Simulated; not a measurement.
# F on the O site in BaHfO₃: how the atoms around it move

F on the O site in BaHfO₃, a crystal with space group Pm3̄m: charge state +1, in a supercell of 60 atoms. The atoms were relaxed with PBEsol.

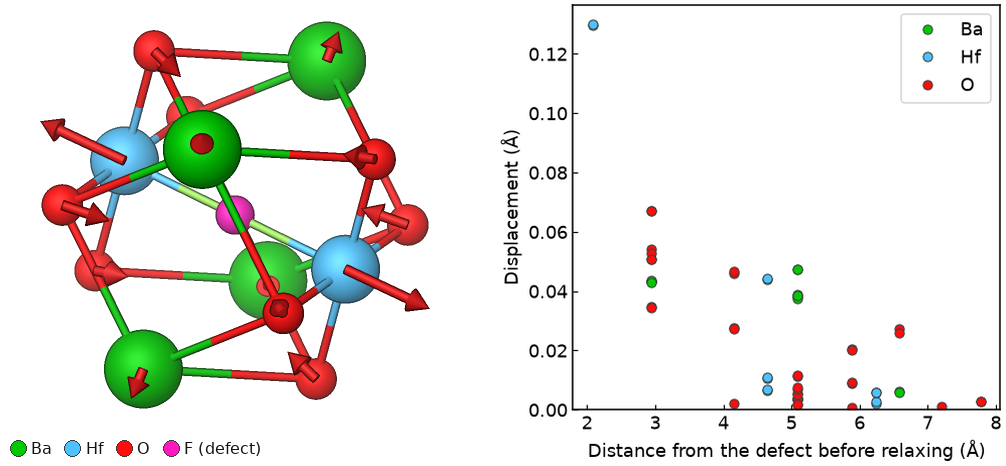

Left: the surroundings of the defect before relaxing, with arrows 12 times as long as the displacements. Right: how far each other atom moves.

The nearest neighbours of the F atom are two Hf. Their distance from it grows from 2.08 to 2.21 Å on average. The largest displacement of another atom is 0.13 Å; beyond 4.2 Å, half the shortest distance between a defect and its periodic image, no atom moves by more than 0.05 Å.

The run (relaxation of atoms, PBEsol, Ba12Hf12O35F, 60 atoms, charge +1, k-mesh 1×1×1, cutoff 420 eV) took 1.7 min on 4 threads of Arm Neoverse V2, shared host.
